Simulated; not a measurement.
# Density-of-states calculation, with input and output: BaThO₃ (part 1 of 2)

BaThO₃ (Pm-3m, 5 atoms in the cell), computed with DFT LDA+U by linear response, scalar-relativistic, plane waves, PAW, no spin polarisation.

It belongs to a series of runs on one base structure; here: U by self-consistent. Figures and captions count atoms from 1; the log counts them from 0 in places.

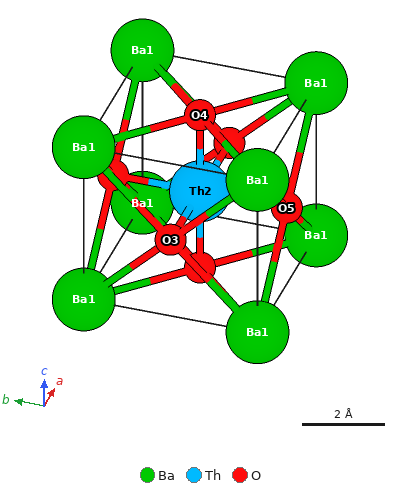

*The input geometry (ball-and-stick view of the cell of the calculation, seen at an oblique angle; atoms are numbered from 1 in the order of the input).*

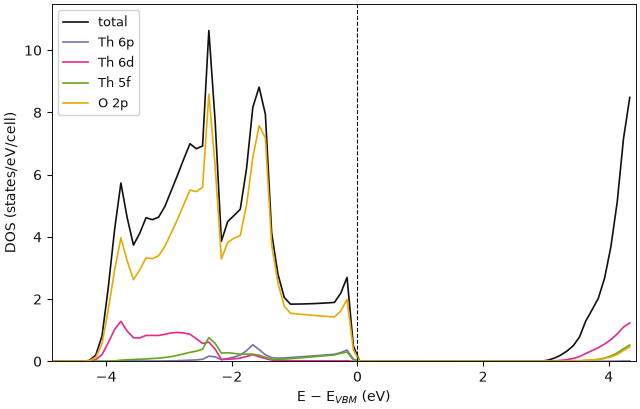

*Density of states (projected on Löwdin-orthogonalised atomic shells), with energies from the valence-band top.*

There is a gap of 2.87 eV on the k-point mesh.

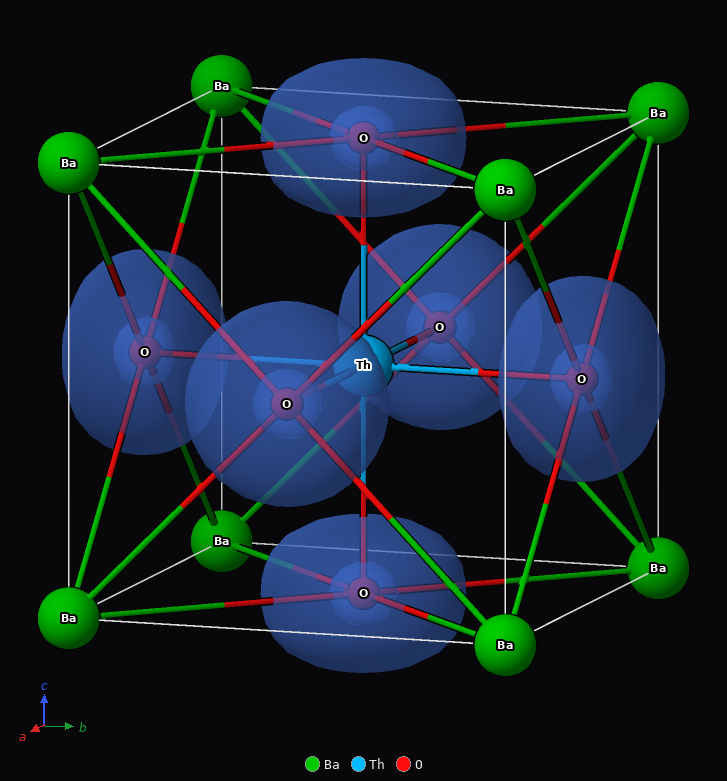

*Isosurface of the ELF at 0.65 (blue), seen slightly off an axis. Only the valence region is drawn (cores and ρ < 0.01 e/Å³ removed). Sticks mark near contacts. The outline is the cell set on symmetry axes.*

Profiles from the grid: Th–O (2.24 Å): the ELF is about 0.35 at the midpoint. Core electrons are frozen (PAW), so the fields are smoothed inside the atomic spheres.

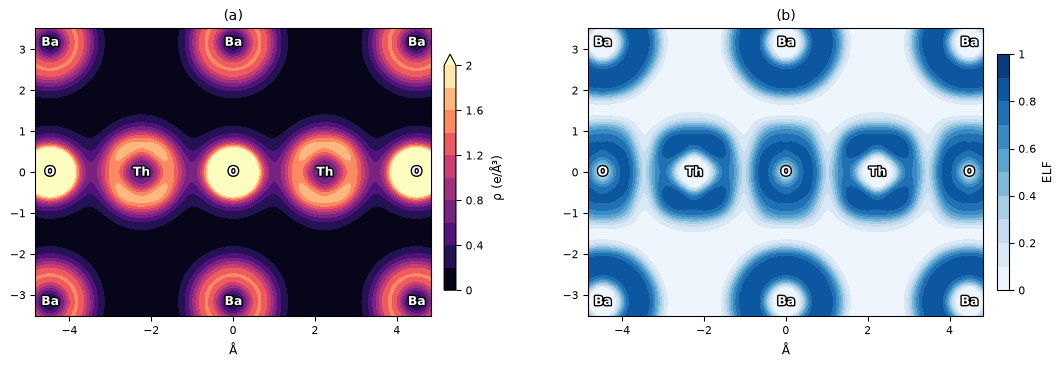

*(a) valence charge density (pseudo); (b) electron localisation function on the (011) plane of the conventional cell.*

The section cuts through Ba, Th and O sites. Th–O (2.24 Å): ρ at the midpoint is about 0.73 e/Å³; the ELF is about 0.35 at the midpoint. Away from the nuclei the density in this plane falls to 0.02 e/Å³ at its lowest. The strong features right at Ba and Th lie inside the PAW spheres (semicore, d or f shells) and say nothing about bonding.

These pictures come from the run below.

## Input
```yaml
crystal:
  lattice:
    - [4.4800017937, 0.0, 0.0]
    - [0.0, 4.4800017937, 0.0]
    - [0.0, 0.0, 4.4800017937]
  atoms:
    - { symbol: Ba, position: [0.0, 0.0, 0.0] }
    - { symbol: Th, position: [0.5, 0.5, 0.5] }
    - { symbol: O, position: [0.0, 0.5, 0.5] }
    - { symbol: O, position: [0.5, 0.5, 0.0] }
    - { symbol: O, position: [0.5, 0.0, 0.5] }
basis:
  ecutwfc: 420
  ecutrho_ratio: 4
kpoints:
  mp_grid: { grid: [4, 4, 4] }
hamiltonian:
  xc: lda
  hubbard:
    sites: [{ species: Th, l: f, u_eff: self-consistent }]
    lr: { qmesh: [2, 2, 2], max_cycles: 8 }
scf:
  occupations: { method: gaussian, width: 0.05 }
output:
  forces: true
  stress: true
  eigenvalues: true
  populations: true
  hubbard: { sites: [{ species: Th, l: f }] }
  dos: { projected: true, de: 0.02 }
  write_density: true
  write_potential: true
  elf: true
  volumetric_format: npy
```

Launch command:
```bash
dft run input.yaml --threads 8 --pin off --max-ram 12288MiB --backend cpu --events-out ev --progress --plain --runs-dir out
```

## Log
```
Warning: output.stress: scf.convergence.dr2_threshold = 1e-7 eV (the SCF's general default) is looser than the 5e-10 eV advised for a printed stress (1e-10 eV for each atom of the cell: 5). What an SCF threshold leaves in a stress goes as its square root, and in the free energy as the threshold itself, and one threshold admits the most on a small cell: of the crystals measured, under no hybrid functional and no lock of the moments, on runs that ended without the residual-converged pass, on stresses that held no estimate of that error, the worst erred by over 100 MPa in a component at 1e-7 eV an atom and by under 5 at 1e-10. Set scf.convergence.dr2_threshold to 5e-10 eV or tighter. The threshold is an SCF's pass mark: one that does not reach it within its budget of iterations ends unconverged, or closes short of it on a stop that the run arms, and scf.convergence.dr2_threshold's page says what that costs each kind of run
Ba: projections on atomic orbitals take those of the free atom [Kr 4d10] 5s2 5p6 6s2, of charge +0.00 (hamiltonian.pseudopotentials.projection_atoms); the dataset's partial waves leave at most 9.7e-6 of an orbital's norm unspanned inside its sphere
Th: projections on atomic orbitals take those of the free atom [Xe 4f14 5d10] 5f0 6s2 6p6 6d2 7s2, of charge +0.00 (hamiltonian.pseudopotentials.projection_atoms); the dataset's partial waves leave at most 9.8e-5 of an orbital's norm unspanned inside its sphere
O: projections on atomic orbitals take those of the free atom [He] 2s2 2p4, of charge +0.00 (hamiltonian.pseudopotentials.projection_atoms); the dataset's partial waves leave at most 1.9e-8 of an orbital's norm unspanned inside its sphere
Engine: dft, aarch64-unknown-linux-gnu
Pseudopotentials: kind: paw
Pseudopotential: Ba, paw, valence charge 10, recommended cutoff 420 eV (normal), Ba.paw
Pseudopotential: Th, paw, valence charge 12, recommended cutoff 420 eV (normal), Th.paw
Pseudopotential: O, paw, valence charge 6, recommended cutoff 420 eV (normal), O.paw
Functional definition: SPW92
  exchange = slater_x
  correlation = pw_c
davidson cushion auto → on  (block headroom 5 < Hubbard manifold empty extent 7; pin scf.eigensolver.cushion to override)
LR-U cycle 1: input U_eff = [0.000] eV
Crystal: 5 atoms, lattice volume = 89.916 Å³
Basis set: ecut = 420 eV, 1791 PW (Γ)
Bands: 25, of which v1, the nominal top of the filled ones, is band 20 counted from 1 (19 counted from 0)
Symmetry: 48 space group operations
Space group: Pm-3m (ITA 221), of the structure as read, at distance tolerance 4.5e-5 Å
k-points: 10 of 64
Non-local potential: Ba, projectors of the file, l = 0: 3, l = 1: 2, l = 2: 2, l = 3: 2
Non-local potential: Th, projectors of the file, l = 0: 3, l = 1: 2, l = 2: 2, l = 3: 3
Non-local potential: O, projectors of the file, l = 0: 2, l = 1: 2, l = 2: 1
PAW form: soft (Blöchl's): semilocal exchange-correlation on the pseudo side does not see the compensation charge
PAW frozen core: Ba, regenerated for the run's functional, and the local potential with it (the file was generated under x = pbe(κ = 0.804, μ = 0.2195149727645171), c = pbe(β = 0.06672455060314922))
PAW frozen core: Th, regenerated for the run's functional, and the local potential with it (the file was generated under x = pbe(κ = 0.804, μ = 0.2195149727645171), c = pbe(β = 0.06672455060314922))
PAW frozen core: O, regenerated for the run's functional, and the local potential with it (the file was generated under x = pbe(κ = 0.804, μ = 0.2195149727645171), c = pbe(β = 0.06672455060314922))
PAW one-centre angular grid: Ba, 194 points (default); XC on 64 Gauss nodes
PAW one-centre angular grid: Th, 590 points (default); XC on 64 Gauss nodes
PAW one-centre angular grid: O, 110 points (default); XC on 64 Gauss nodes
Initial density: superposition of atomic densities (chi_scale 0.1, normalization cell, long waves of neutral atoms under a Hubbard term (reshape's long-wave potential 0.00 eV rms, cloud 2.81 Å wide))
Initial wavefunctions: pseudopotential atomic-orbital guess
Functional: x = slater, c = lda
iter 1 solved again at ethr=7.95e-3 eV; its pass at ethr=1.00e-1 eV (dr2=3.18e0 eV) is discarded
SCF iter   1: F=—  HF=-20327.510426 eV  |F-HF|=—  |Δ(HF+E_count)|=         —  Δρ=6.36e-2  dr2=3.37e0  ethr=7.95e-3  ⟨swp⟩=7.5  Hψ=1557  notcnv=0
preconditioner: auto → Resta (q_TF=auto, 2.384 Å⁻¹)  ε∞=4.5  [insulator: Δε(μ)=3.239 eV  Ē_g=12.624 eV  σ=0.050 eV  W_gap=1.00  n_scr=18 (ndim 8)  ℏωp=23.5 eV  f_vac=0.000  D(μ)=0.00/eV (n_scr^D=0)  ε∞_Penn≈4.5]
SCF iter   2: F=—  HF=-20326.829491 eV  |F-HF|=—  |Δ(HF+E_count)|=   6.81e-1  Δρ=2.67e-2  dr2=7.09e-1  ethr=7.95e-3  ⟨swp⟩=5.1  Hψ=715  notcnv=0  defer=4
SCF iter   3: F=—  HF=-20326.715773 eV  |F-HF|=—  |Δ(HF+E_count)|=   1.14e-1  Δρ=1.45e-2  dr2=1.72e-1  ethr=1.77e-3  ⟨swp⟩=5.7  Hψ=688  notcnv=0  defer=3
iter 4 solved again at ethr=2.38e-5 eV; its pass at ethr=4.30e-4 eV (dr2=9.52e-3 eV) is discarded
SCF iter   4: F=—  HF=-20326.685968 eV  |F-HF|=—  |Δ(HF+E_count)|=   2.98e-2  Δρ=3.58e-3  dr2=1.00e-2  ethr=2.38e-5  ⟨swp⟩=5.6  Hψ=1543  notcnv=0  defer=8
SCF iter   5: F=—  HF=-20326.685444 eV  |F-HF|=—  |Δ(HF+E_count)|=   5.23e-4  Δρ=7.35e-4  dr2=4.66e-4  ethr=2.38e-5  ⟨swp⟩=6.1  Hψ=671  notcnv=0  defer=6
SCF iter   6: F=—  HF=-20326.685659 eV  |F-HF|=—  |Δ(HF+E_count)|=   2.14e-4  Δρ=1.44e-4  dr2=2.05e-5  ethr=1.16e-6  ⟨swp⟩=4.4  Hψ=675  notcnv=0  defer=1
SCF iter   7: F=—  HF=-20326.685670 eV  |F-HF|=—  |Δ(HF+E_count)|=   1.10e-5  Δρ=1.01e-4  dr2=8.61e-6  ethr=5.13e-8  ⟨swp⟩=4.6  Hψ=800  notcnv=0
SCF iter   8: F=—  HF=-20326.685668 eV  |F-HF|=—  |Δ(HF+E_count)|=   1.71e-6  Δρ=1.06e-5  dr2=7.11e-8  ethr=2.15e-8  ⟨swp⟩=3.9  Hψ=609  notcnv=0
SCF iter   9: F=—  HF=-20326.685668 eV  |F-HF|=—  |Δ(HF+E_count)|=   1.06e-7  Δρ=4.74e-6  dr2=2.89e-8  ethr=1.78e-10  ⟨swp⟩=5.3  Hψ=972  notcnv=0
SCF iter  10: F=—  HF=-20326.685668 eV  |F-HF|=—  |Δ(HF+E_count)|=   8.47e-9  Δρ=8.65e-7  dr2=7.49e-10  ethr=7.24e-11  ⟨swp⟩=4.1  Hψ=631  notcnv=0
SCF iter  11: F=—  HF=-20326.685668 eV  |F-HF|=—  |Δ(HF+E_count)|=  1.20e-10  Δρ=1.80e-7  dr2=3.45e-11  ethr=1.87e-12  ⟨swp⟩=4.1  Hψ=716  notcnv=0
SCF iter  12: F=-20326.685668 eV  HF=-20326.685668 eV  |F-HF|=0.00e0  |Δ(HF+E_count)|=  3.64e-12  Δρ=2.64e-8  dr2=8.45e-13  ethr=1.00e-12  ⟨swp⟩=2.3  Hψ=503  notcnv=0
SCF 1 converged in 12 iterations: F = -20326.685668 eV  dr2 = 8.45e-13
  greatest PAW one-centre occupation: 0.982 electrons in one spin orbital (limit 2), on the Th atom at site 1 (counted from 0), in its partial waves of l = 0
NSCF: frozen V_eff on 10 k-points
NSCF: frozen V_eff on 36 k-points
DFPT response loops at q = (0, 0, -0.5) (fractional): preconditioner auto → Resta (q_TF=auto, 2.384 Å⁻¹)  ε∞=4.6 (no band partly filled); β = 1.00, the filter's whole step (`scf.mixing.beta` (0.50) is not read by the response loops at its default; to damp them type it under 1.00, their step now; it binds the ground state too); Broyden in place of MSR1
NSCF: frozen V_eff on 36 k-points
DFPT response loops at q = (0, -0.5, -0.5) (fractional): mixed as the last ones told, above
NSCF: frozen V_eff on 10 k-points
DFPT response loops at q = (0, 0, 0) (fractional): preconditioner auto → none (the input reference at scf.mixing.eps_inf says where Resta's filter doesn't serve); β = 0.50; Broyden in place of MSR1
NSCF: frozen V_eff on 20 k-points
DFPT response loops at q = (-0.5, -0.5, -0.5) (fractional): preconditioner auto → Resta (q_TF=auto, 2.384 Å⁻¹)  ε∞=4.6 (no band partly filled); β = 1.00, the filter's whole step (`scf.mixing.beta` (0.50) is not read by the response loops at its default; to damp them type it under 1.00, their step now; it binds the ground state too); Broyden in place of MSR1
LR-U cycle 1: largest |computed − input| of the U and V asked for = 2.4629 eV
LR-U cycle 2: input U_eff = [2.463] eV
Initial density: handed on by an earlier stage of this run
Initial wavefunctions: pseudopotential atomic-orbital guess (no wavefunctions were taken with the density)
iter 1 solved again at ethr=2.72e-4 eV; its pass at ethr=1.00e-1 eV (dr2=1.09e-1 eV) is discarded
```

Cost: the run behind this (5 atoms in its input) needed 15 s (wall time) on 8 threads of Arm Neoverse V1, with a peak memory of 0.55 GiB. The host was shared, so the time is rough. The program was a development build.
